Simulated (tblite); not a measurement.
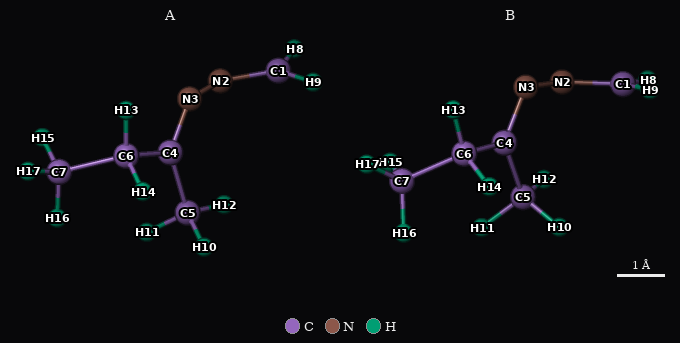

Two geometries of C5H10N2, drawn at one scale. One is the start of a relaxation, the other its converged end. A ball-and-stick model, seen at a tilt.

Method: GFN2-xTB geometry optimisation, gas phase (tblite). 

Which one is relaxed?

Answer. Structure A is the relaxed one. H12 moves most after the best rigid fit: 0.78 Å. Largest moves by element: H 0.78 Å, C 0.38 Å, N 0.27 Å. Among the contacts that change: N2–N3 1.383 → 1.287 Å, N3–C4 1.308 → 1.265 Å, C1–N2 1.298 → 1.262 Å, C5–H11 1.116 → 1.089 Å. Bond angles that change, for instance: N2–N3–C4 117.7° → 131.4°, N3–C4–C5 117.6° → 124.2°, C1–N2–N3 123.7° → 128.5°. Groups turn about C6–C7 by about 30°, C4–C5 by about 20°. After 103 geometry steps the energy has fallen by 13.9 kcal/mol.

Cost: the GFN2-xTB geometry optimisation behind this (17 atoms in its input) took 0.42 s of wall time on one thread of Arm Neoverse V2, with a peak memory of 0.18 GiB. The host was shared with other jobs, which can slow a run.
